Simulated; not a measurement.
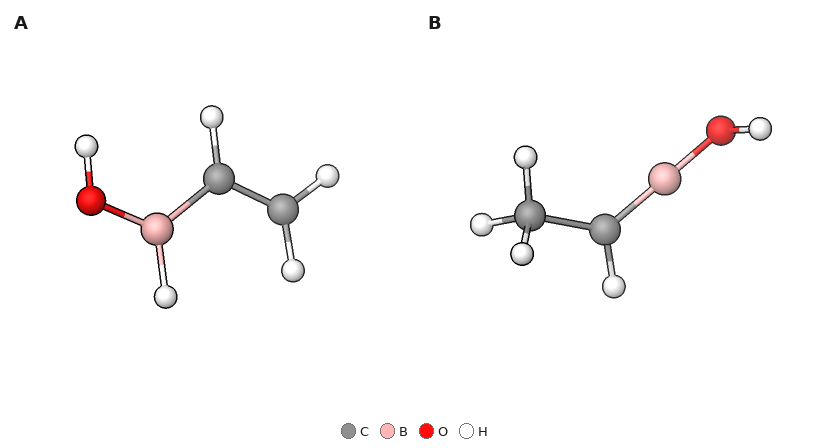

2 stationary structures of one formula. Geometries: PBE0-D4/def2-TZVP. Electronic energies: RHF-CCSD(T) (frozen core)/def2-TZVPP, without zero-point energy. No frequency run is at hand to confirm each as a minimum. Each is one conformer, not always the lowest.

> Which is lowest in energy, and by how much?

A is lowest; B lies 103.3 kJ/mol above it.

Of two timed runs behind this (CCSD(T)/def2-TZVPP), the shorter took 35 s of wall time and the longer 57 s, on 2 threads of Arm Neoverse V1 or Intel Xeon Platinum 8223CL. Shared hosts; development build.
